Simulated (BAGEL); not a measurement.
# HF/6-31G(d) (density fitting with cc-pvqz-jkfit, spherical functions) run of C4H12Ge (SMILES CC(C)C[GeH3])

What is the vertical ionisation energy of C4H12Ge at HF/6-31G* (density fitting with cc-pvqz-jkfit, spherical functions)? 

The results are computed with BAGEL 1.2.2.

3 further runs of the same task are left out: 2 that didn't finish, 1 set aside as unsound or not needed.

## (1) The structure to begin with

C4H12Ge: 17 atoms, total charge 0, spin state singlet. As SMILES, `CC(C)C[GeH3]`. The shape is that of a PBE0-D4/def2-TZVP optimisation. This is one conformer, not always the lowest.

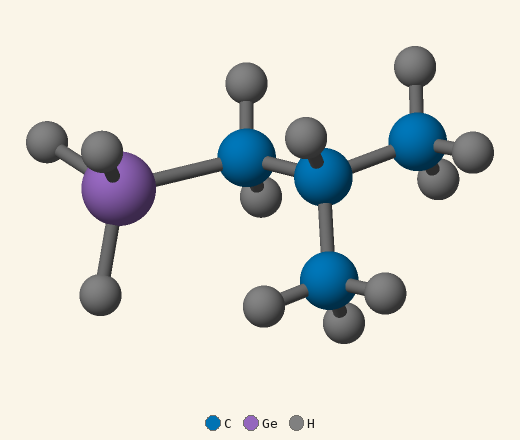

Viewed from a chosen angle; carbon blue, germanium purple, hydrogen grey.

## (2) A single-point energy at HF/6-31G(d) (density fitting with cc-pvqz-jkfit, spherical functions)

File hf.json:

```json
{ "bagel": [

{
  "title": "molecule",
  "basis": "6-31gs.json",
  "df_basis": "cc-pvqz-jkfit",
  "angstrom": true,
  "geometry": [
    { "atom": "C", "xyz": [   -1.065300,    0.017030,    1.152400 ] },
    { "atom": "C", "xyz": [    0.340480,   -0.122320,    0.586260 ] },
    { "atom": "C", "xyz": [    1.025400,   -1.359130,    1.152850 ] },
    { "atom": "C", "xyz": [    0.339950,   -0.164700,   -0.940670 ] },
    { "atom": "Ge", "xyz": [   -0.357840,    1.442150,   -1.825170 ] },
    { "atom": "H", "xyz": [   -1.552680,    0.937300,    0.820530 ] },
    { "atom": "H", "xyz": [   -1.049160,    0.026690,    2.244940 ] },
    { "atom": "H", "xyz": [   -1.693240,   -0.822160,    0.835830 ] },
    { "atom": "H", "xyz": [    0.919680,    0.755880,    0.900570 ] },
    { "atom": "H", "xyz": [    0.479460,   -2.264940,    0.870230 ] },
    { "atom": "H", "xyz": [    2.047150,   -1.455690,    0.777150 ] },
    { "atom": "H", "xyz": [    1.069230,   -1.323890,    2.244770 ] },
    { "atom": "H", "xyz": [    1.359330,   -0.310640,   -1.311300 ] },
    { "atom": "H", "xyz": [   -0.243350,   -1.023440,   -1.291830 ] },
    { "atom": "H", "xyz": [    0.040890,    1.437230,   -3.312590 ] },
    { "atom": "H", "xyz": [   -1.892890,    1.528870,   -1.742710 ] },
    { "atom": "H", "xyz": [    0.232900,    2.701760,   -1.161270 ] }
  ]
},
{ "title": "hf", "charge": 0 },
{ "title": "print", "file": "orbitals.molden", "orbitals": true }

]}
```

The basis set 6-31G* is read from a file made from the Basis Set Exchange's data (not shown).

Run with:

```sh
$ BAGEL_NUM_THREADS=1 BAGEL hf.json > hf.out
```

Log:

```text
* using 1 threads per process

  ===============================================================
  ===============================================================

  *** Geometry ***

  { "atom" : "C", "xyz" : [     -2.013125,      0.032182,      2.177720 ] },
  { "atom" : "C", "xyz" : [      0.643414,     -0.231151,      1.107871 ] },
  { "atom" : "C", "xyz" : [      1.937725,     -2.568383,      2.178571 ] },
  { "atom" : "C", "xyz" : [      0.642412,     -0.311238,     -1.777609 ] },
  { "atom" : "Ge", "xyz" : [     -0.676220,      2.725269,     -3.449071 ] },
  { "atom" : "H", "xyz" : [     -2.934140,      1.771240,      1.550577 ] },
  { "atom" : "H", "xyz" : [     -1.982625,      0.050437,      4.242322 ] },
  { "atom" : "H", "xyz" : [     -3.199760,     -1.553657,      1.579490 ] },
  { "atom" : "H", "xyz" : [      1.737943,      1.428406,      1.701831 ] },
  { "atom" : "H", "xyz" : [      0.906048,     -4.280116,      1.644496 ] },
  { "atom" : "H", "xyz" : [      3.868553,     -2.750855,      1.468601 ] },
  { "atom" : "H", "xyz" : [      2.020552,     -2.501790,      4.242001 ] },
  { "atom" : "H", "xyz" : [      2.568761,     -0.587025,     -2.477998 ] },
  { "atom" : "H", "xyz" : [     -0.459865,     -1.934021,     -2.441205 ] },
  { "atom" : "H", "xyz" : [      0.077271,      2.715971,     -6.259888 ] },
  { "atom" : "H", "xyz" : [     -3.577044,      2.889146,     -3.293245 ] },
  { "atom" : "H", "xyz" : [      0.440117,      5.105586,     -2.194482 ] },

  Number of auxiliary basis functions:     1254

  Since a DF basis is specified, we compute 2- and 3-index integrals:
    o Being stored without compression. Storage requirement is 0.126 GB

  Number of basis functions:      112
  Number of electrons      :       68

    * METHOD: MOLECULE                             2.99

  *** RHF ***

  === Nuclear Repulsion ===
   357.6077129622

      * DIIS with orbital gradients will be used.

  === RHF iteration (6-31gs.json) ===
      0      -2233.37370246          0.01153986           0.64
      1      -2233.49856131          0.00437489           0.66
      2      -2233.51729834          0.00146482           0.63
      3      -2233.51940852          0.00020718           0.62
      4      -2233.51945077          0.00004778           0.60
      5      -2233.51945373          0.00001249           0.60
      6      -2233.51945387          0.00000518           0.60
      7      -2233.51945390          0.00000091           0.61
      8      -2233.51945390          0.00000024           0.60
      9      -2233.51945390          0.00000008           0.58
     10      -2233.51945390          0.00000003           0.58
     11      -2233.51945390          0.00000001           0.59
     12      -2233.51945390          0.00000000           0.61
    * SCF iteration converged.

    * Permanent dipole moment:
           (   -0.114704,     0.242444,    -0.164071) a.u.

    * METHOD: HF                                   9.21

    * METHOD: PRINT                                0.06

  ===============================================================
```

Run time: 13 s. Hardware: 1 thread of AMD EPYC 7R43 (Zen 3), shared host; peak memory 0.44 GiB.

## (3) The doublet cation, same level

File input.json:

```json
{ "bagel" : [

{
  "title" : "molecule",
  "basis" : "6-31gs.json",
  "df_basis" : "cc-pvqz-jkfit",
  "angstrom" : true,
  "geometry" : [
    { "atom" : "C", "xyz" : [      -1.065300,       0.017030,       1.152400 ] },
    { "atom" : "C", "xyz" : [       0.340480,      -0.122320,       0.586260 ] },
    { "atom" : "C", "xyz" : [       1.025400,      -1.359130,       1.152850 ] },
    { "atom" : "C", "xyz" : [       0.339950,      -0.164700,      -0.940670 ] },
    { "atom" : "Ge", "xyz" : [      -0.357840,       1.442150,      -1.825170 ] },
    { "atom" : "H", "xyz" : [      -1.552680,       0.937300,       0.820530 ] },
    { "atom" : "H", "xyz" : [      -1.049160,       0.026690,       2.244940 ] },
    { "atom" : "H", "xyz" : [      -1.693240,      -0.822160,       0.835830 ] },
    { "atom" : "H", "xyz" : [       0.919680,       0.755880,       0.900570 ] },
    { "atom" : "H", "xyz" : [       0.479460,      -2.264940,       0.870230 ] },
    { "atom" : "H", "xyz" : [       2.047150,      -1.455690,       0.777150 ] },
    { "atom" : "H", "xyz" : [       1.069230,      -1.323890,       2.244770 ] },
    { "atom" : "H", "xyz" : [       1.359330,      -0.310640,      -1.311300 ] },
    { "atom" : "H", "xyz" : [      -0.243350,      -1.023440,      -1.291830 ] },
    { "atom" : "H", "xyz" : [       0.040890,       1.437230,      -3.312590 ] },
    { "atom" : "H", "xyz" : [      -1.892890,       1.528870,      -1.742710 ] },
    { "atom" : "H", "xyz" : [       0.232900,       2.701760,      -1.161270 ] }
  ]
},

{ "title" : "uhf", "charge" : 1, "nopen" : 1 },

{ "title" : "print", "file" : "orbitals.molden", "orbitals" : true }

]}
```

The basis set 6-31G* is read from a file made from the Basis Set Exchange's data (not shown).

Run with:

```sh
$ BAGEL_NUM_THREADS=1 BAGEL input.json > input.out
```

Log:

```text
* using 1 threads per process

  ===============================================================
  ===============================================================

  *** Geometry ***

  { "atom" : "C", "xyz" : [     -2.013125,      0.032182,      2.177720 ] },
  { "atom" : "C", "xyz" : [      0.643414,     -0.231151,      1.107871 ] },
  { "atom" : "C", "xyz" : [      1.937725,     -2.568383,      2.178571 ] },
  { "atom" : "C", "xyz" : [      0.642412,     -0.311238,     -1.777609 ] },
  { "atom" : "Ge", "xyz" : [     -0.676220,      2.725269,     -3.449071 ] },
  { "atom" : "H", "xyz" : [     -2.934140,      1.771240,      1.550577 ] },
  { "atom" : "H", "xyz" : [     -1.982625,      0.050437,      4.242322 ] },
  { "atom" : "H", "xyz" : [     -3.199760,     -1.553657,      1.579490 ] },
  { "atom" : "H", "xyz" : [      1.737943,      1.428406,      1.701831 ] },
  { "atom" : "H", "xyz" : [      0.906048,     -4.280116,      1.644496 ] },
  { "atom" : "H", "xyz" : [      3.868553,     -2.750855,      1.468601 ] },
  { "atom" : "H", "xyz" : [      2.020552,     -2.501790,      4.242001 ] },
  { "atom" : "H", "xyz" : [      2.568761,     -0.587025,     -2.477998 ] },
  { "atom" : "H", "xyz" : [     -0.459865,     -1.934021,     -2.441205 ] },
  { "atom" : "H", "xyz" : [      0.077271,      2.715971,     -6.259888 ] },
  { "atom" : "H", "xyz" : [     -3.577044,      2.889146,     -3.293245 ] },
  { "atom" : "H", "xyz" : [      0.440117,      5.105586,     -2.194482 ] },

  Number of auxiliary basis functions:     1254

  Since a DF basis is specified, we compute 2- and 3-index integrals:
    o Being stored without compression. Storage requirement is 0.126 GB

  Number of basis functions:      112
  Number of electrons      :       68

    * METHOD: MOLECULE                             2.70

  *** Open-shell HF ***

  === Nuclear Repulsion ===
   357.6077129622

      * DIIS with orbital gradients will be used.

  === UHF iteration (6-31gs.json) ===
      0      -2233.02928917          0.01982509           1.33
      1      -2233.14610442          0.00683600           1.26
      2      -2233.15948015          0.00377850           1.25
      3      -2233.16322654          0.00114413           1.24
      4      -2233.16495792          0.00066250           1.30
      5      -2233.16569011          0.00042658           1.38
      6      -2233.16624516          0.00012661           1.33
      7      -2233.16627495          0.00006941           1.39
      8      -2233.16628642          0.00003946           1.34
      9      -2233.16629123          0.00002296           1.32
     10      -2233.16629278          0.00001662           1.34
     11      -2233.16629392          0.00001166           1.38
     12      -2233.16629450          0.00000762           1.47
     13      -2233.16629476          0.00000457           1.41
     14      -2233.16629486          0.00000211           1.41
     15      -2233.16629487          0.00000121           1.38
     16      -2233.16629488          0.00000068           1.40
     17      -2233.16629488          0.00000038           1.43
     18      -2233.16629488          0.00000024           1.34
     19      -2233.16629488          0.00000017           1.36
     20      -2233.16629488          0.00000013           1.34
     21      -2233.16629488          0.00000010           1.36
     22      -2233.16629488          0.00000007           1.37
     23      -2233.16629488          0.00000005           1.39
     24      -2233.16629488          0.00000002           1.35
     25      -2233.16629488          0.00000002           1.26
     26      -2233.16629488          0.00000001           1.30
     27      -2233.16629488          0.00000001           1.33
    * SCF iteration converged.

    * S^2 (UHF) is 0.7590

    * Permanent dipole moment:
           (   -0.387556,     0.435888,     0.205798) a.u.

    * METHOD: UHF                                 38.93

    * METHOD: PRINT                                0.06

  ===============================================================
```

Wall time 42 s (1 thread of AMD EPYC 7R43 (Zen 3), shared host); peak memory 0.45 GiB.

## (4) Outcome

At HF/6-31G* (density fitting with cc-pvqz-jkfit, spherical functions):

| quantity | value |
| --- | --- |
| singlet C4H12Ge: total energy | -2233.51945 Eh |
| singlet C4H12Ge: dipole moment | 0.80 D |
| singlet C4H12Ge: HOMO energy | -11.07 eV |
| singlet C4H12Ge: LUMO energy | 4.15 eV |
| singlet C4H12Ge: HOMO–LUMO gap | 15.23 eV |
| doublet cation: total energy | -2233.16629 Eh |
| doublet cation: ⟨S²⟩ | 0.759 |
| vertical ionisation energy (to the doublet cation) | 9.610 eV |

What this shows: Removing an electron at fixed nuclei costs 9.61 eV (927 kJ/mol). The negative HOMO energy of the first species, 11.07 eV, lies 1.46 eV above that difference.
